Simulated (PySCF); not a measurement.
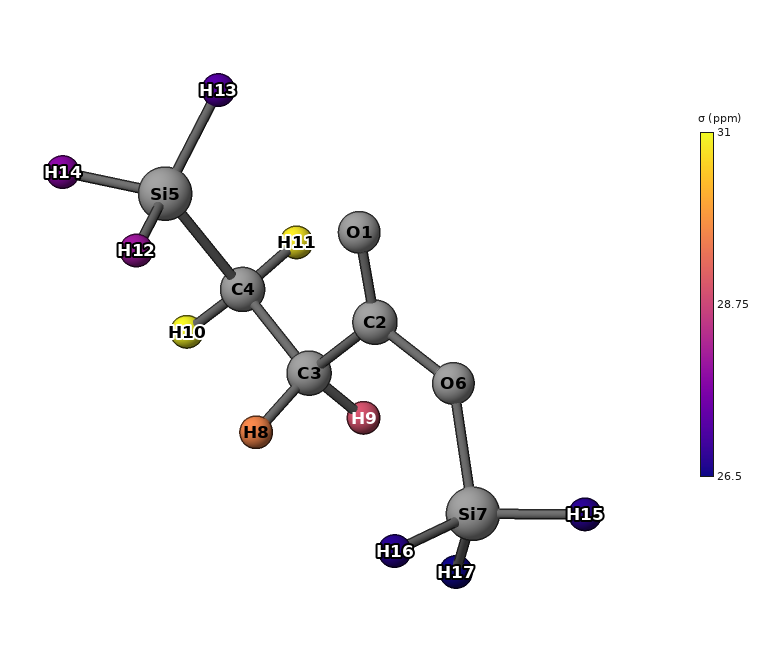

Atoms are coloured by their isotropic NMR shieldings (H only, the others grey). Geometry: an image of a reaction path computed with GFN2-xTB, not a minimum. Level of theory: GIAO PBE0/pcSseg-1 NMR shielding, non-relativistic, gas phase (PySCF 2.14.0).

Which H atom is the most shielded (lowest chemical shift)?

Answer. H10 (30.92 ppm).

Which H atom is the least shielded (highest chemical shift)?

Answer. H17 (26.52 ppm).

How wide is the range of H shifts?

Answer. 4.40 ppm.

List the isotropic NMR shieldings of the H atoms.

```
atom  σ (ppm)
  H8    29.67
  H9    28.95
 H10    30.92
 H11    30.81
 H12    28.05
 H13    27.18
 H14    27.78
 H15    26.73
 H16    26.73
 H17    26.52
```

Cost: the PBE0/pcSseg-1 NMR shielding run behind this (17 atoms in its input) needed 19 s (wall time) on one thread of AMD EPYC 9R14, with a peak memory of 0.82 GiB. The host was shared, so the time is rough.
